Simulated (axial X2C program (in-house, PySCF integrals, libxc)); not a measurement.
Relativistic diatomic calculation for ScMg

System: ScMg, single determinant with Ω = 3/2.
Method: M06, two-component X2C with atomic mean-field Coulomb and Gaunt terms, Sc dyall-cv3z, Mg dyall-cv3z (cores contracted) (axial X2C program (in-house, PySCF integrals, libxc)).

Results in brief:

- outcome: converged
- hardware: 1 thread of Intel Xeon @ 2.60GHz (Ice Lake), 24 GiB of memory available, shared host
- wall time: 21 s
- peak memory: 0.79 GiB

Remarks:

To bear in mind: 5 of the 10 points asked for were kept.

Input file:
```
{"zs": [21, 12], "q": 0, "bas": ["dyall-cv3z", "dyall-cv3z"], "levels": ["PBE0", "HF", "M06"], "cc": true, "r0": 2.87, "thr": -2.0, "nmax": 90, "npts": 10, "nst": 2, "ntry": 6}
```

The line is the task of a batch: nuclear charges, charge, bases, the levels to run, a first guess of the distance and further settings. This report covers M06 with spin-orbit coupling. The log is that of the reference distance 2.889 Å.

Launched within a batch (the task file carries these settings):
```bash
python <driver script> task.json out
```

Log:
```
two-component X2C + atomic mean field  M06
basis functions 215  fitting functions 994  grid points 5083
iter        total energy     max residual
   1       -964.337392071     1.39e-01
   2       -964.342212766     6.77e-03
   3       -964.342788546     1.19e-02
   4       -964.343054796     4.61e-03
   5       -964.343158592     1.92e-03
   6       -964.343259814     6.27e-03
   7       -964.343357275     4.21e-03
   8       -964.343663036     4.87e-03
   9       -964.343845230     1.72e-02
  10       -964.344532759     2.31e-02
  11       -964.346732065     4.77e-02
  12       -964.349731792     5.41e-02
  13       -964.356111289     4.62e-02
  14       -964.368324932     1.71e-02
  15       -964.374901016     2.79e-02
  16       -964.376129107     5.20e-03
  17       -964.376430828     8.85e-03
  18       -964.376752586     6.49e-03
  19       -964.376955412     1.26e-03
  20       -964.377207899     4.30e-03
  21       -964.377444223     5.17e-03
  22       -964.377577471     3.34e-03
  23       -964.377692310     1.05e-03
  24       -964.377734758     1.59e-03
  25       -964.377758505     8.81e-04
  26       -964.377766738     3.57e-04
  27       -964.377772696     3.15e-04
  28       -964.377781940     5.76e-04
  29       -964.377789451     2.67e-04
  30       -964.377797647     2.36e-04
  31       -964.377801730     1.55e-04
  32       -964.377803043     1.07e-04
  33       -964.377803427     5.80e-05
  34       -964.377803589     2.98e-05
  35       -964.377803662     2.22e-05
  36       -964.377803688     1.22e-05
  37       -964.377803696     5.74e-06
converged
one-electron -1417.29763252  Coulomb 462.65402458  exact exchange -14.66270724  xc functional -41.04646072  nuclear repulsion 46.15875983  atomic mean-field constant -0.18378761
```

The points of the curve:

```csv
R (Å),E (hartree),"dipole (D; origin at the first atom, positive when the second is positive)",highest filled (eV),lowest empty (eV)
2.716,−964.370357,0.87,−3.95,−1.96
2.802,−964.374529,0.86,−3.99,−1.91
2.889,−964.377804,0.85,−4.03,−1.88
2.990,−964.380745,0.82,−4.07,−1.84
3.091,−964.382929,0.76,−4.09,−1.82
```

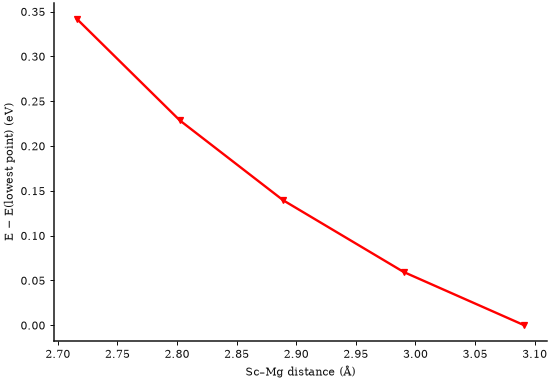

**Figure 1.** Energy at 5 bond lengths, for one set of occupations held fixed; the line joins the points. The lowest point is at 3.09 Å, the end of the range, so no minimum is bracketed. The lowest point lies 0.09 eV below Sc + Mg.

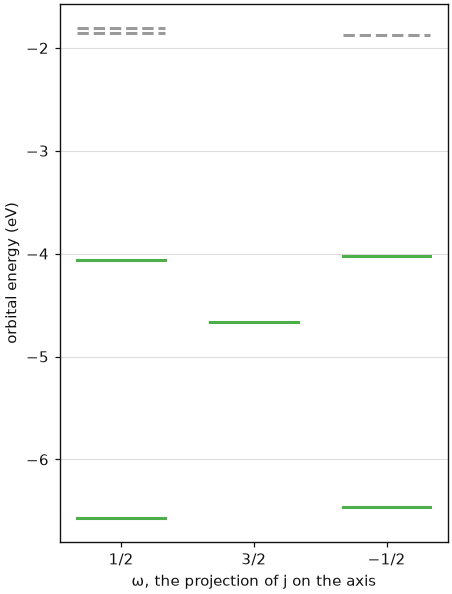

**Figure 2.** Orbital energies near the frontier at 2.89 Å, filled (solid) and empty (dashed). The highest filled spinor (−1/2; 42 % Sc s, 26 % Mg p) lies at −4.03 eV, the lowest empty one (−1/2; 44 % Sc d, 35 % Mg p) at −1.88 eV.
